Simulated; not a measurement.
## Scatterers in a linear C chain

Aim: how strongly do single defects scatter electrons in this chain?

Calculated with an electronic-structure code; DFT LDA, plane waves, PAW; relaxation of a chain's period, in the first sound run; inputs show where later runs differ.

**1. The starting structure**

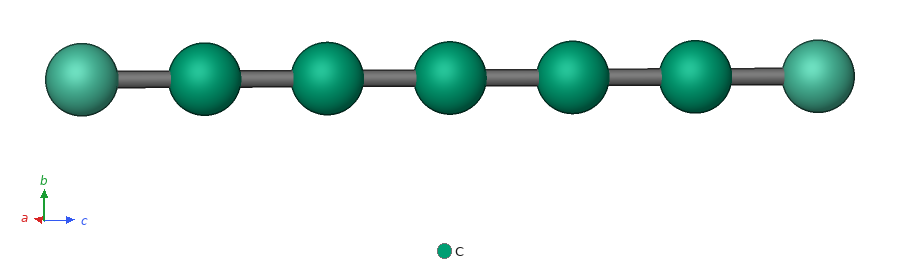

The cell as given, from the side, with the c axis across the page (carbon teal). 1×1×4 cells are drawn. Some periodic images of atoms are drawn too.

The cell holds 1 atom: 1 C. Its edges and angles: a = 7.500 Å, b = 7.500 Å, c = 1.414 Å, α = 90.0°, β = 90.0°, γ = 90.0°. Vacuum lies along a and b. The structure's axis is c.

**2. Relaxation of atoms and period**

Band widths follow the bond lengths, so the chain is relaxed first. The atoms and the third cell vector are free; the box across stays fixed as vacuum. Moments are seeded so that a magnetic state can form if it lies lower. A Fermi-Dirac smearing is set since the result may be a metal. The pressure printed is a third of the stress's trace over the whole box, vacuum included; only the stress along the axis is relaxed.

Contents of input.yaml:

```yaml
crystal:
  lattice:
    - [7.5, 0.0, 0.0]
    - [0.0, 7.5, 0.0]
    - [0.0, 0.0, 1.4136]
  atoms:
    - { symbol: C, position: [0.5, 0.5, 0.0], spin: 0.3 }
magnetization:
  spin_polarized: true
kpoints:
  mp_grid: { grid: [1, 1, 57] }
scf:
  occupations: { method: fermi_dirac, width: 0.05 }
hamiltonian:
  xc: lda
relax:
  cell: { fix: [a, b, alpha, beta, gamma] }
  max_steps: 60
```

On the command line:

```sh
dft run input.yaml --threads 4 --pin off --max-ram 8192MiB --backend cpu --events-out ev --progress --plain --runs-dir out
```

Numbers of over 12 decimals in the logs are rounded to 6 here.

Output:

```text
Engine: dft, x86_64-unknown-linux-gnu
Pseudopotentials: kind: paw
Pseudopotential: C, paw, valence charge 4, recommended cutoff 420 eV (normal), C.paw
Functional definition: SPW92
  exchange = slater_x
  correlation = pw_c
Crystal: 1 atoms, lattice volume = 79.515 Å³
Basis set: ecut = 420 eV, 1581 PW (Γ)
Bands: 7, of which v1, the nominal top of the filled ones, is band 2 counted from 1 (1 counted from 0)
Symmetry: 16 space group operations
Space group: P4/mmm (ITA 123), of the structure as read, at distance tolerance 4.3e-5 Å
Magnetic group: BNS 123.339 (UNI 999), of the structure as read, at distance tolerance 4.3e-5 Å
k-points: 29 of 57
Non-local potential: C, projectors of the file, l = 0: 2, l = 1: 2, l = 2: 1
PAW form: soft (Blöchl's): semilocal exchange-correlation on the pseudo side does not see the compensation charge
PAW frozen core: C, regenerated for the run's functional, and the local potential with it (the file was generated under x = pbe(κ = 0.804, μ = 0.219515), c = pbe(β = 0.066725))
PAW one-centre angular grid: C, 110 points (default); XC on 64 Gauss nodes
Initial density: superposition of atomic densities (neutral atoms: chi_scale 0, normalization atom)
Starting moments: Σ|m| = 0.3 μB on 1 of 1 site
Initial wavefunctions: pseudopotential atomic-orbital guess
Functional: x = slater, c = lda
SCF iter   1: F=—  HF=-241.467321 eV  |F-HF|=—  |Δ(HF+E_count)|=         —  Δρ=2.03e-2 (↑1.39e-2 ↓2.03e-2)  dr2=7.58e-1  dr2_m=2.92e-2  M=0.040 μB ∫|m|=0.042 μB  β_m=0.30  ethr=3.10e-3  ⟨swp⟩=6.2  Hψ=3231  notcnv=0
preconditioner: auto → none  [insulator: Δε(μ)=0.420 eV  Ē_g=16.344 eV  σ=0.050 eV  W_gap=0.54  n_scr=8 (ndim 8)  ℏωp=7.3 eV  f_vac=0.680  D(μ)=0.40/eV (n_scr^D=4)  ε∞_Penn≈1.2]
SCF iter   2: F=—  HF=-241.254797 eV  |F-HF|=—  |Δ(HF+E_count)|=   2.13e-1  Δρ=1.23e-2 (↑8.53e-3 ↓1.23e-2)  dr2=2.15e-1  dr2_m=1.55e-2  M=0.035 μB ∫|m|=0.037 μB  β_m=0.30  ethr=3.10e-3  ⟨swp⟩=2.8  Hψ=1192  notcnv=0  defer=30
SCF iter   3: F=—  HF=-241.186367 eV  |F-HF|=—  |Δ(HF+E_count)|=   6.84e-2  Δρ=4.55e-3 (↑4.55e-3 ↓3.76e-3)  dr2=8.25e-3  dr2_m=7.94e-3  M=0.034 μB ∫|m|=0.034 μB  β_m=0.30  ethr=3.10e-3  ⟨swp⟩=2.1  Hψ=728  notcnv=0  defer=30
SCF iter   4: F=—  HF=-241.189101 eV  |F-HF|=—  |Δ(HF+E_count)|=   2.73e-3  Δρ=2.62e-3 (↑2.16e-3 ↓2.62e-3)  dr2=5.01e-4  dr2_m=4.09e-3  M=0.032 μB ∫|m|=0.032 μB  β_m=0.30  ethr=2.06e-4  ⟨swp⟩=2.7  Hψ=700  notcnv=0  defer=42
SCF iter   5: F=—  HF=-241.190614 eV  |F-HF|=—  |Δ(HF+E_count)|=   1.51e-3  Δρ=1.77e-3 (↑1.77e-3 ↓1.75e-3)  dr2=6.25e-6  dr2_m=2.25e-3  M=0.028 μB ∫|m|=0.029 μB  β_m=0.30  ethr=1.25e-5  ⟨swp⟩=2.1  Hψ=482  notcnv=0  defer=42
SCF iter   6: F=—  HF=-241.191541 eV  |F-HF|=—  |Δ(HF+E_count)|=   9.28e-4  Δρ=1.34e-3 (↑1.32e-3 ↓1.34e-3)  dr2=6.28e-7  dr2_m=1.29e-3  M=0.025 μB ∫|m|=0.025 μB  β_m=0.30  ethr=1.56e-7  ⟨swp⟩=2.1  Hψ=538  notcnv=0  defer=40
SCF iter   7: F=—  HF=-241.192066 eV  |F-HF|=—  |Δ(HF+E_count)|=   5.24e-4  Δρ=1.03e-3 (↑1.03e-3 ↓1.03e-3)  dr2=6.24e-10  dr2_m=7.72e-4  M=0.021 μB ∫|m|=0.021 μB  β_m=0.30  ethr=2.50e-9  ⟨swp⟩=5.3  Hψ=1066  notcnv=0
Mixer restart at iter 7: flushing history
spin-set hold released at iteration 7 (site moments contracting): the magnetisation degrees of freedom join the quasi-Newton model from the next iteration; the mixer history was flushed
SCF iter   8: F=—  HF=-241.192381 eV  |F-HF|=—  |Δ(HF+E_count)|=   3.15e-4  Δρ=8.09e-4 (↑8.09e-4 ↓8.08e-4)  dr2=3.18e-10  dr2_m=4.77e-4  M=0.018 μB ∫|m|=0.018 μB  β_m=0.59  ethr=1.56e-11  ⟨swp⟩=5.0  Hψ=1026  notcnv=0
SCF iter   9: F=—  HF=-241.192921 eV  |F-HF|=—  |Δ(HF+E_count)|=   5.40e-4  Δρ=1.66e-4 (↑1.66e-4 ↓1.66e-4)  dr2=2.85e-12  dr2_m=2.00e-5  M=0.004 μB ∫|m|=0.004 μB  β_m=0.82  ethr=7.96e-12  ⟨swp⟩=5.8  Hψ=1144  notcnv=0
SCF iter  10: F=—  HF=-241.192948 eV  |F-HF|=—  |Δ(HF+E_count)|=   2.71e-5  Δρ=1.97e-5 (↑1.97e-5 ↓1.97e-5)  dr2=7.81e-13  dr2_m=2.83e-7  M=0.000 μB ∫|m|=0.000 μB  β_m=0.91  ethr=1.00e-12  ⟨swp⟩=4.8  Hψ=1008  notcnv=0
SCF iter  11: F=—  HF=-241.192948 eV  |F-HF|=—  |Δ(HF+E_count)|=   2.10e-7  Δρ=1.82e-6 (↑1.82e-6 ↓1.80e-6)  dr2=6.16e-13  dr2_m=2.38e-9  M=-0.000 μB ∫|m|=0.000 μB  β_m=0.96  ethr=1.00e-12  ⟨swp⟩=4.0  Hψ=915  notcnv=0
SCF iter  12: F=—  HF=-241.192948 eV  |F-HF|=—  |Δ(HF+E_count)|=   2.82e-9  Δρ=2.06e-7 (↑2.06e-7 ↓1.92e-7)  dr2=4.80e-13  dr2_m=2.88e-11  M=0.000 μB ∫|m|=0.000 μB  β_m=0.93  ethr=1.00e-12  ⟨swp⟩=2.6  Hψ=761  notcnv=0
SCF iter  13: F=-241.192948 eV  HF=-241.192948 eV  |F-HF|=0.00e0  |Δ(HF+E_count)|=  4.10e-11  Δρ=2.31e-8 (↑1.36e-8 ↓2.31e-8)  dr2=2.72e-13  dr2_m=2.18e-13  M=0.000 μB ∫|m|=0.000 μB  ethr=1.00e-12  ⟨swp⟩=1.5  Hψ=617  notcnv=0
WARN: the starting moments were not kept: the SCF closed with an absolute magnetisation of 6.6e-7 μB, where they sum to 0.3 μB in size (1 site). That is at most 0.1 of that sum. Measured as dr2_m measures the in/out step, that magnetisation stands 3.2e-13 eV from none, at or under the dr2_threshold of 1.0e-7 eV: it is no larger than a step whose dr2_m would equal this threshold. The system may hold no moment; this SC [...]
SCF 1 converged in 13 iterations: F = -241.192948 eV  dr2 = 2.72e-13
  greatest PAW one-centre occupation: 0.621 electrons in one spin orbital (limit 2), on the C atom at site 0 (counted from 0), in its partial waves of l = 0
relax step   1: F+E_penalty+E_count = -241.19294804 eV  Δ(F+E_penalty+E_count) = +0.000e0 eV  max|allowed force component| = 0.000e0 eV/Å  Δτ_max = 0.0000 Å  P = -7.037 GPa  Ω = 79.515 Å³  fix = [a, b, alpha, beta, gamma]  reactions: a +0.015, b +0.015 GPa  (13 SCF iters, dr2 threshold 1.00e-7 eV, accepted)
Crystal: 1 atoms, lattice volume = 75.589 Å³
Basis set: ecut = 420 eV, 1501 PW (Γ)
Initial density: handed on by an earlier stage of this run
Starting moments: Σ|m| = 0.3 μB on 1 of 1 site; this step starts from the density that it was given
Initial wavefunctions: those handed on with the density
iter 1 solved again at ethr=1.86e-3 eV; its pass at ethr=3.10e-3 eV (dr2=7.43e-2 eV) is discarded
SCF iter   1: F=—  HF=-241.648950 eV  |F-HF|=—  |Δ(HF+E_count)|=         —  Δρ=5.09e-3 (↑4.64e-3 ↓5.09e-3)  dr2=7.54e-2  dr2_m=8.55e-5  M=0.005 μB ∫|m|=0.005 μB  β_m=0.30  ethr=1.86e-3  ⟨swp⟩=1.0  Hψ=4221  notcnv=0
preconditioner: auto → none  [insulator: Δε(μ)=0.641 eV  Ē_g=18.660 eV  σ=0.050 eV  W_gap=0.72  n_scr=8 (ndim 8)  ℏωp=8.5 eV  f_vac=0.716  D(μ)=0.52/eV (n_scr^D=4)  ε∞_Penn≈1.2]
[...]
SCF iter   5: F=—  HF=-241.778466 eV  |F-HF|=—  |Δ(HF+E_count)|=   5.93e-7  Δρ=2.15e-5 (↑2.15e-5 ↓1.94e-5)  dr2=1.53e-8  dr2_m=2.69e-7  M=0.001 μB ∫|m|=0.001 μB  β_m=0.91  ethr=2.50e-9  ⟨swp⟩=3.3  Hψ=1354  notcnv=0
iter 6 did not close the SCF: its close was put off for a magnetic moment that had not settled (scf_convergence_deferred on its scf_iter line)
SCF iter   6: F=-241.778466 eV  HF=-241.778466 eV  |F-HF|=4.48e-9  |Δ(HF+E_count)|=   3.60e-7  Δρ=4.23e-6 (↑2.99e-6 ↓4.23e-6)  dr2=2.84e-9  dr2_m=8.06e-9  M=0.000 μB ∫|m|=0.000 μB  β_m=0.95  ethr=3.82e-10  ⟨swp⟩=3.8  Hψ=915  notcnv=0
iter 7 did not close the SCF: its close was put off for a magnetic moment that had not settled (scf_convergence_deferred on its scf_iter line)
SCF iter   7: F=-241.778466 eV  HF=-241.778466 eV  |F-HF|=2.41e-11  |Δ(HF+E_count)|=   1.02e-8  Δρ=1.35e-7 (↑1.35e-7 ↓1.14e-7)  dr2=3.50e-11  dr2_m=4.61e-12  M=0.000 μB ∫|m|=0.000 μB  β_m=0.98  ethr=7.10e-11  ⟨swp⟩=1.3  Hψ=1121  notcnv=0
SCF iter   8: F=-241.778466 eV  HF=-241.778466 eV  |F-HF|=5.68e-14  |Δ(HF+E_count)|=  9.86e-12  Δρ=5.85e-9 (↑5.85e-9 ↓5.45e-9)  dr2=6.90e-14  dr2_m=1.13e-14  M=0.000 μB ∫|m|=0.000 μB  ethr=1.00e-12  ⟨swp⟩=1.0  Hψ=1098  notcnv=0
the starting moments were not kept: the SCF closed with an absolute magnetisation of 8.6e-8 μB, where they sum to 0.3 μB in size (1 site). That is at most 0.1 of that sum. Measured as dr2_m measures the in/out step, that magnetisation stands 4.2e-15 eV from none, at or under the dr2_threshold of 1.0e-7 eV: it is no larger than a step whose dr2_m would equal this threshold.
SCF 3 converged in 8 iterations: F = -241.778466 eV  dr2 = 6.90e-14
  greatest PAW one-centre occupation: 0.692 electrons in one spin orbital (limit 2), on the C atom at site 0 (counted from 0), in its partial waves of l = 0
relax step   3: F+E_penalty+E_count = -241.77846634 eV  Δ(F+E_penalty+E_count) = -1.628e-1 eV  max|allowed force component| = 0.000e0 eV/Å  Δτ_max = 0.0000 Å  P = +0.061 GPa  Ω = 71.712 Å³  energy of the carried Pulay correction = +3.046e-3 eV  fix = [a, b, alpha, beta, gamma]  reactions: a +0.034, b +0.034 GPa  (8 SCF iters, dr2 threshold 1.00e-7 eV, accepted)
[...]
relax step   4: F+E_penalty+E_count = -241.77846411 eV  Δ(F+E_penalty+E_count) = +2.230e-6 eV  max|allowed force component| = 0.000e0 eV/Å  Δτ_max = 0.0000 Å  P = +0.021 GPa  Ω = 71.743 Å³  energy of the carried Pulay correction = +3.034e-3 eV  fix = [a, b, alpha, beta, gamma]  reactions: a +0.034, b +0.034 GPa  (6 SCF iters, dr2 threshold 3.32e-8 eV, accepted)
Initial wavefunctions: pseudopotential atomic-orbital guess (no wavefunctions were taken with the density)
iter 1 solved again at ethr=1.02e-7 eV; its pass at ethr=3.10e-3 eV (dr2=4.08e-6 eV) is discarded
SCF iter   1: F=—  HF=-241.776718 eV  |F-HF|=—  |Δ(HF+E_count)|=         —  Δρ=8.22e-5 (↑8.22e-5 ↓8.22e-5)  dr2=1.90e-6  dr2_m=1.77e-13  M=-0.000 μB ∫|m|=0.000 μB  β_m=0.30  ethr=1.02e-7  ⟨swp⟩=3.2  Hψ=4443  notcnv=0
preconditioner: auto → none  [insulator: Δε(μ)=0.750 eV  Ē_g=19.350 eV  σ=0.050 eV  W_gap=0.75  n_scr=12 (ndim 8)  ℏωp=8.8 eV  f_vac=0.734  D(μ)=0.53/eV (n_scr^D=4)  ε∞_Penn≈1.2]
SCF iter   2: F=—  HF=-241.776719 eV  |F-HF|=—  |Δ(HF+E_count)|=   5.46e-7  Δρ=5.73e-5 (↑5.73e-5 ↓5.73e-5)  dr2=8.81e-7  dr2_m=6.14e-14  M=-0.000 μB ∫|m|=0.000 μB  β_m=0.62  ethr=4.74e-8  ⟨swp⟩=1.0  Hψ=406  notcnv=0
SCF iter   3: F=—  HF=-241.776719 eV  |F-HF|=—  |Δ(HF+E_count)|=   3.16e-7  Δρ=2.82e-6 (↑2.82e-6 ↓2.82e-6)  dr2=2.01e-9  dr2_m=1.92e-13  M=-0.000 μB ∫|m|=0.000 μB  β_m=0.64  ethr=2.20e-8  ⟨swp⟩=1.1  Hψ=419  notcnv=0
SCF iter   4: F=—  HF=-241.776719 eV  |F-HF|=—  |Δ(HF+E_count)|=   5.46e-9  Δρ=4.17e-7 (↑4.16e-7 ↓4.17e-7)  dr2=2.08e-10  dr2_m=2.31e-15  M=-0.000 μB ∫|m|=0.000 μB  β_m=0.82  ethr=5.02e-11  ⟨swp⟩=2.0  Hψ=518  notcnv=0
SCF iter   5: F=—  HF=-241.776719 eV  |F-HF|=—  |Δ(HF+E_count)|=  1.07e-11  Δρ=2.44e-7 (↑2.38e-7 ↓2.44e-7)  dr2=1.23e-10  dr2_m=7.40e-15  M=-0.000 μB ∫|m|=0.000 μB  β_m=0.70  ethr=5.20e-12  ⟨swp⟩=2.0  Hψ=524  notcnv=0
SCF iter   6: F=—  HF=-241.776719 eV  |F-HF|=—  |Δ(HF+E_count)|=  4.32e-11  Δρ=1.05e-7 (↑1.01e-7 ↓1.05e-7)  dr2=2.09e-11  dr2_m=2.87e-15  M=-0.000 μB ∫|m|=0.000 μB  β_m=0.85  ethr=3.08e-12  ⟨swp⟩=1.7  Hψ=504  notcnv=0
SCF iter   7: F=-241.776719 eV  HF=-241.776719 eV  |F-HF|=1.25e-12  |Δ(HF+E_count)|=  8.19e-12  Δρ=2.91e-8 (↑2.74e-8 ↓2.91e-8)  dr2=1.58e-12  dr2_m=5.46e-16  M=-0.000 μB ∫|m|=0.000 μB  ethr=1.00e-12  ⟨swp⟩=5.1  Hψ=1054  notcnv=0
the starting moments were not kept: the SCF closed with an absolute magnetisation of 8.1e-9 μB, where they sum to 0.3 μB in size (1 site). That is at most 0.1 of that sum. Measured as dr2_m measures the in/out step, that magnetisation stands 6.3e-17 eV from none, at or under the dr2_threshold of 1.0e-11 eV: it is no larger than a step whose dr2_m would equal this threshold.
SCF 5 converged in 7 iterations: F = -241.776719 eV  dr2 = 1.58e-12
relax step   5: F+E_penalty+E_count = -241.77671885 eV  Δ(F+E_penalty+E_count) = +1.745e-3 eV  max|allowed force component| = 0.000e0 eV/Å  Δτ_max = 0.0000 Å  P = -0.009 GPa  Ω = 71.743 Å³  fix = [a, b, alpha, beta, gamma]  reactions: a +0.010, b +0.010 GPa  stress off target by 4.52e-2 GPa on what of the cell is left free  SCF on the basis re-selected at this cell (its energy is not comparable with the rows above)  (7 SCF iters)
basis re-selected at this cell: Δ(F+E_penalty+E_count) = +1.745e-3 eV, ΔP = -0.030 GPa vs the last step (what re-selecting the basis moved, of the pressure what is left beyond the Pulay correction that the steps carried, after the strain that the cell walked since its last selection, with what the two solves' SCF thresholds leave and, on support functions, any second-order correction that the steps lacked; it is no measure of the basis error at this ecutwfc). The dense FFT grid was sized anew with the basis: this SCF ran on 54×54×9 points, the steps before it on 54×54×10, so part of this shift can come from that change (see relax.cell in the input reference). [rest of the remark cut]
SCF converged after 7 iterations
Magnetization: -0.0000 μB (2.0000 up, 2.0000 down)
Absolute magnetization: 0.0000 μB (∫|ρ↑−ρ↓|, with the PAW one-centre terms)
Spin contamination: 0.0000 ħ² per cell (⟨S²⟩ above its minimum at these occupations)
Per-site moments (μB) at R_I (Å): [(-3.84031275572536e-9, 0.526112)]
Free energy (F): -241.776719 eV
Harris-Foulkes:  -241.776719 eV  (|F-HF|=1.25e-12)
Internal energy: -241.772773 eV  (E = F + TS)
E sigma→0 (E₀):  -241.774746 eV
Entropy (-TS):   -0.003946 eV (-3.946 meV/atom)
Fermi energy:    -4.138017 eV
--- Per-component energies (eV) ---
  E_band       = -48.871845
  E_kinetic    = 88.788845
  E_local      = -466.304326  (includes V_loc(G=0)·N_el)
  E_nonlocal   = 29.195934
  E_hartree    = 182.175569
  E_xc         = -46.028794
  E_vxc        = -57.108956  (∫ρ·V_xc dr)
  E_paw        = -92.013314  (= ΣΔE_a)
  E_vpaw       = -7.794508  (= ΣTr[D̂ρ^β])
  E_aug_tail   = 0.000010  (compensation charges beyond the density's cutoff)
  E_ewald      = 62.350472
  E_core_change = 0.062833  (= ΣΔE_core)
  E_smearing   = -0.003946  (= −TS)
  E_closure    = 0.000000  (closes the sum)
  Σ components = -241.776719   (vs F -241.776719, Δ=0.00e0)
--- Forces (eV/Å), atoms counted from 1 ---
  atom   1  C      0.00000000     0.00000000     0.00000000
  max |Σ_I F_I| component: 1.58e-30 eV/Å
--- Stress (GPa, compression-positive) ---
        0.009557       0.000000       0.000000
        0.000000       0.009557       0.000000
        0.000000       0.000000      -0.045202
  P = ⅓ Tr σ = -0.0087 GPa (-0.087 kbar)
--- Relaxed structure (4 steps of the walk, 4 accepted, 1 SCFs on fresh bases) ---
  F+E_penalty+E_count = -241.77671885 eV   max|allowed force component| = 0.000e0 eV/Å   (the final SCF, on the basis selected at the relaxed cell)
  cell:  # Å, volume = 71.7425 Å³
    - [7.5, 0.0, 0.0]
    - [0.0, 7.5, 0.0]
    - [0.0, 0.0, 1.275422]
  atoms:
    - { symbol: C, position: [0.5, 0.5, 0.0] }
```

Wall time 2.2 s (4 threads of AMD EPYC 9R14 (Zen 4), shared host); peak memory 0.36 GiB; 7.4 s of CPU time.

Step by step:

```
step  energy less that of the first step (eV)  largest force component (eV/Å)  pressure (GPa)  volume (Å³)
   1                                   0.0000                          0.0000           -7.04        79.52
   2                                  -0.4227                          0.0000           -4.19        75.59
   3                                  -0.5855                          0.0000            0.06        71.71
   4                                  -0.5855                          0.0000            0.02        71.74
  5*                                  -0.5838                          0.0000           -0.01        71.74
```

Relaxation steps marked * repeat the geometry before them on a plane-wave basis chosen anew for their cell, so energy and pressure can jump there.

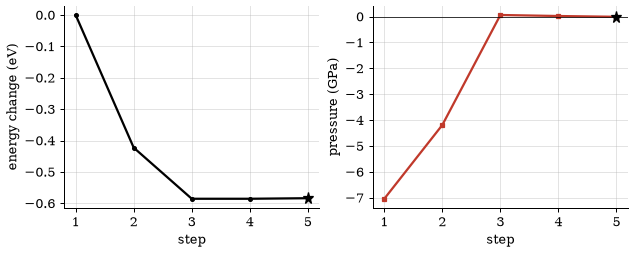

Energy and pressure along the relaxation. Stars mark steps on a basis chosen anew.

| cell as run | before | after | change |
| --- | --- | --- | --- |
| c (Å) | 1.414 | 1.275 | -9.8 % |

Final coordinates:

```
C
1.0
     7.50000    0.00000    0.00000
     0.00000    7.50000    0.00000
     0.00000    0.00000    1.27542
C
1
Cartesian
  3.7500 3.7500 0.0000
```

This step gave:

```yaml
energy_at_zero_smearing: -241.7747 eV
cell_length_along_the_wire: 1.275 Å
```

The cell's length comes to 1.275 Å with no moment.

**3. The wire at its relaxed period**

This step: DFT LDA, plane waves, PAW; channels and complex bands of a perfect chain.

At the relaxed period the Bloch states of the perfect chain are found at each energy: those that move forward count the open channels, and those that decay describe how a disturbance dies away inside the wire itself. An energy step of 0.035 eV is under the 0.039 eV that the program asks for its thermal average at 300 K.

Contents of input.yaml:

```yaml
crystal:
  lattice:
    - [7.5, 0.0, 0.0]
    - [0.0, 7.5, 0.0]
    - [0.0, 0.0, 1.2754223392]
  atoms:
    - { symbol: C, position: [0.5, 0.5, 0.0] }
kpoints:
  mp_grid: { grid: [1, 1, 63] }
scf:
  occupations: { method: fermi_dirac, width: 0.05 }
hamiltonian:
  xc: lda
output:
  transmission:
    e_range: [-2, 2]
    de: 0.035
    kmesh: [1, 1]
    reduced_basis: true
    leads: [[0, 0]]
```

Output:

```text
[...]
Crystal: 1 atoms, lattice volume = 71.743 Å³
Basis set: ecut = 420 eV, 1389 PW (Γ)
Bands: 6, of which v1, the nominal top of the filled ones, is band 2 counted from 1 (1 counted from 0)
Symmetry: 16 space group operations
[...]
k-points: 32 of 63
[...]
SCF iter   1: F=—  HF=-241.775302 eV  |F-HF|=—  |Δ(HF+E_count)|=         —  Δρ=4.65e-3  dr2=5.56e-3  ethr=1.77e-3  ⟨swp⟩=5.7  Hψ=1652  notcnv=0
[...]
SCF iter   6: F=-241.777108 eV  HF=-241.777108 eV  |F-HF|=1.11e-11  |Δ(HF+E_count)|=   1.85e-9  Δρ=1.15e-7  dr2=9.76e-12  ethr=7.60e-12  ⟨swp⟩=3.0  Hψ=816  notcnv=0
SCF 1 converged in 6 iterations: F = -241.777108 eV  dr2 = 9.76e-12
[...]
transmission: 2 of 12 steps passed
transmission: 4 of 12 steps passed
[...]
transmission: 12 of 12 steps passed
SCF converged after 6 iterations
Free energy (F): -241.777108 eV
[...]
Internal energy: -241.773538 eV  (E = F + TS)
E sigma→0 (E₀):  -241.775323 eV
Entropy (-TS):   -0.003571 eV (-3.571 meV/atom)
Fermi energy:    -3.896589 eV
[...]
--- Band table (eV; the first three rows and the last of 32) ---
[...]
--- Transmission ---
  basis      : 497 plane waves across, 2 finite elements along
  points     : 1, standing for a mesh of 1 x 1
  filling    : by the input's occupations and mesh, since the crystals that have channels conduct as metals do. If one of these is a semiconductor, that mesh has misplaced its level
  energies   : 115 from -2.000000 to 1.990000 eV about the Fermi level, 0.035000 eV apart; the leads are filled to 0.000000 eV, and channels, transmission and decay are at -0.005000 eV
  crystal 0  : C1, at the sites [0, 0], period 1.2754 Å: whole cells are its period
    offset         : up to 0.0000 Å between an atom of the period and one for which it stands
    filled         : 114.2 meV over the level at which it is neutral
    channels       : 2.000000e0 a spin
    conductance    : 2.7549e14 S/m² at 300 K; may be off by some 0.0 % by where its bands' edges are placed, 0.0 % from the distance to neutral
```

Elapsed: 2.7 s, on 4 threads; peak memory 0.4 GiB.

This step gave:

| Item | Value |
| --- | --- |
| energy at zero smearing | -241.7753 eV |
| channels at the energy nearest the Fermi level, one spin | 2 |
| conductance of the lead as this run defines it | 2.000 G₀ |
| band gap | 0 eV |

The open channels of the lead, one spin stays at 2 for energy from -2 to 1.99 eV.

The slowest values at each energy, most degenerate partners merged, listed up to 1.5 1/Å. The Im kz of the slowest decaying states by energy, zero at the Fermi level:

```
energy (eV)  decay 1 (Å⁻¹)  decay 2 (Å⁻¹)  decay 3 (Å⁻¹)  decay 4 (Å⁻¹)
     -2.000          0.925           1.30           1.49              -
     -1.510          0.929           1.24           1.44           1.49
     -0.985          0.931           1.19           1.40           1.44
     -0.495          0.931           1.13           1.35           1.40
     -0.005          0.927           1.07           1.30           1.35
      0.485          0.921           1.00           1.25           1.30
      1.010          0.912          0.930           1.19           1.25
      1.500          0.855          0.901           1.14           1.20
```

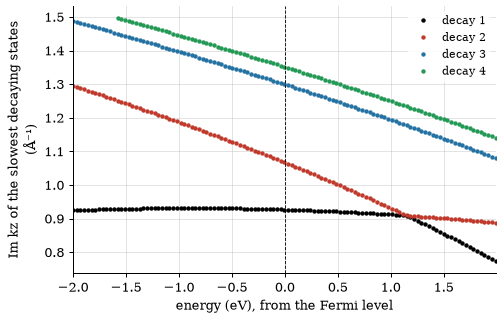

Im kz of the slowest decaying states, plotted against energy.

By hand: the program gives 2.7549 × 10^14 S/m² over the cell's cross-section of 56.25 Å² = 5.625 × 10^-19 m², so one cell conducts 1.550 × 10^-4 S. Divided by G0 = 2e²/h = 7.748 × 10^-5 S this is 2.00 G0, a resistance of 6.45 kΩ.

At the computed energy nearest the Fermi level there are 2 channels a spin, and the thermal average gives 2.00 G₀.

(Part 1 of 5 ends here.)

[Logs are printed without paths, hosts, clocks, repeated set-up lines and the standing remarks that a program may print on its own settings, such as how far it seeks lower states.]

[Hosts, paths, dates, database ids (printed as entryN), source tags and the programs' standing remarks are cut or masked in the printed files.]
